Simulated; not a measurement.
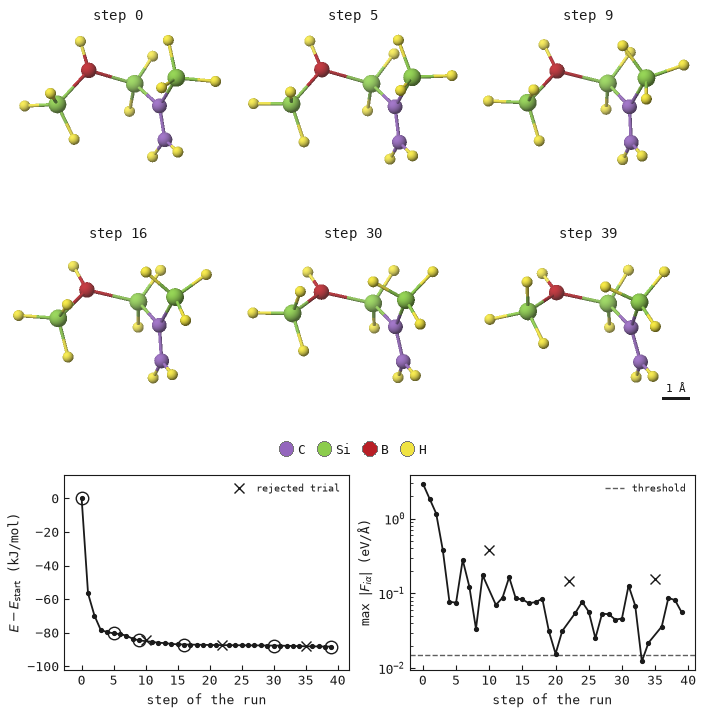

Frames of a relaxation of C2H11BSi3, marked on the history of the run. A ball-and-stick model, seen at a tilt.

The run was meant to prepare an end point of a later path (torsion) calculation, from a guessed geometry; whether the relaxed structure still is that end point isn't judged here.

The calculation used an electronic-structure code, RKS PBE-D4/6-31G. (no spin polarisation; force threshold 0.015 eV/Å; at most 40 steps)

### Describe the path.

The relaxation stopped without meeting its thresholds, so the last structure isn't shown to be converged. It used up its limit of 40 steps. Over 36 accepted moves (39 points after the start) the energy falls by 88.2 kJ/mol. The largest force component goes from 2.9 to 0.056 eV/Å. The line search rejected the trial steps at points 10, 22, 35 of the run, counted from 0. The forces were under the threshold at step 33 (counted from 0), but the run went on from there. The largest move after the best rigid fit is that of an H atom, 1.96 Å. Largest moves by element: H 1.96 Å, Si 0.48 Å, B 0.48 Å, C 0.34 Å. Some distances before and after: H–Si 1.369 → 1.523 Å, B–Si 1.922 → 2.027 Å, C–Si 1.818 → 1.913 Å, B–H 1.143 → 1.208 Å. Among the angles between lasting bonds that change: B–Si–H 108.3° → 113.8°, C–Si–B 110.1° → 115.2°, B–Si–H 109.8° → 114.8°. Among other motions, groups turn about C–Si by about 55°, B–Si by about 50°, B–Si by about 20°. From step 0 to 5: an H atom moves most (0.43 Å), energy −80.4 kJ/mol. From step 5 to 9: an H atom moves most (0.59 Å), energy −4.13 kJ/mol. From step 9 to 16: an H atom moves most (0.52 Å), energy −2.47 kJ/mol. From step 16 to 30: H atoms move most (0.53 Å), energy −0.64 kJ/mol. From step 30 to 39: an H atom moves most (0.56 Å), energy −0.60 kJ/mol.

```json
{"step": "0", "E − E(0), kJ/mol": "0.00", "largest force component, eV/Å": "2.9493", "note": ""}
{"step": "1", "E − E(0), kJ/mol": "-56.58", "largest force component, eV/Å": "1.8609", "note": ""}
{"step": "2", "E − E(0), kJ/mol": "-69.74", "largest force component, eV/Å": "1.1753", "note": ""}
{"step": "3", "E − E(0), kJ/mol": "-78.47", "largest force component, eV/Å": "0.3809", "note": ""}
{"step": "4", "E − E(0), kJ/mol": "-79.52", "largest force component, eV/Å": "0.0775", "note": ""}
{"step": "5", "E − E(0), kJ/mol": "-80.40", "largest force component, eV/Å": "0.0753", "note": ""}
{"step": "6", "E − E(0), kJ/mol": "-80.72", "largest force component, eV/Å": "0.2809", "note": ""}
{"step": "7", "E − E(0), kJ/mol": "-81.74", "largest force component, eV/Å": "0.1236", "note": ""}
{"step": "8", "E − E(0), kJ/mol": "-83.58", "largest force component, eV/Å": "0.0336", "note": ""}
{"step": "9", "E − E(0), kJ/mol": "-84.52", "largest force component, eV/Å": "0.1751", "note": ""}
{"step": "10", "E − E(0), kJ/mol": "-84.19", "largest force component, eV/Å": "0.3843", "note": "rejected"}
{"step": "12", "E − E(0), kJ/mol": "-85.93", "largest force component, eV/Å": "0.0878", "note": ""}
{"step": "13", "E − E(0), kJ/mol": "-86.13", "largest force component, eV/Å": "0.1647", "note": ""}
{"step": "15", "E − E(0), kJ/mol": "-86.86", "largest force component, eV/Å": "0.0833", "note": ""}
{"step": "16", "E − E(0), kJ/mol": "-86.99", "largest force component, eV/Å": "0.0739", "note": ""}
{"step": "18", "E − E(0), kJ/mol": "-87.09", "largest force component, eV/Å": "0.0851", "note": ""}
{"step": "19", "E − E(0), kJ/mol": "-87.20", "largest force component, eV/Å": "0.0310", "note": ""}
{"step": "21", "E − E(0), kJ/mol": "-87.32", "largest force component, eV/Å": "0.0314", "note": ""}
{"step": "22", "E − E(0), kJ/mol": "-87.31", "largest force component, eV/Å": "0.1448", "note": "rejected"}
{"step": "24", "E − E(0), kJ/mol": "-87.41", "largest force component, eV/Å": "0.0772", "note": ""}
{"step": "25", "E − E(0), kJ/mol": "-87.43", "largest force component, eV/Å": "0.0570", "note": ""}
{"step": "27", "E − E(0), kJ/mol": "-87.49", "largest force component, eV/Å": "0.0535", "note": ""}
{"step": "28", "E − E(0), kJ/mol": "-87.53", "largest force component, eV/Å": "0.0529", "note": ""}
{"step": "30", "E − E(0), kJ/mol": "-87.64", "largest force component, eV/Å": "0.0462", "note": ""}
{"step": "31", "E − E(0), kJ/mol": "-87.65", "largest force component, eV/Å": "0.1274", "note": ""}
{"step": "33", "E − E(0), kJ/mol": "-87.86", "largest force component, eV/Å": "0.0123", "note": ""}
{"step": "34", "E − E(0), kJ/mol": "-87.98", "largest force component, eV/Å": "0.0219", "note": ""}
{"step": "36", "E − E(0), kJ/mol": "-88.08", "largest force component, eV/Å": "0.0361", "note": ""}
{"step": "37", "E − E(0), kJ/mol": "-88.12", "largest force component, eV/Å": "0.0873", "note": ""}
{"step": "39", "E − E(0), kJ/mol": "-88.24", "largest force component, eV/Å": "0.0560", "note": ""}
```

Run time: the PBE-D4/6-31G relaxation behind this (17 atoms in its input) lasted 99 s of wall time on one thread of AMD EPYC 9R45 (Zen 5), with a peak memory of 0.19 GiB. Launch command: `dft run input.yaml --threads 1 --pin off --max-ram 2048MiB --backend cpu --events-out ev --progress --plain --runs-dir out`. The host was shared, and the program was a development build.
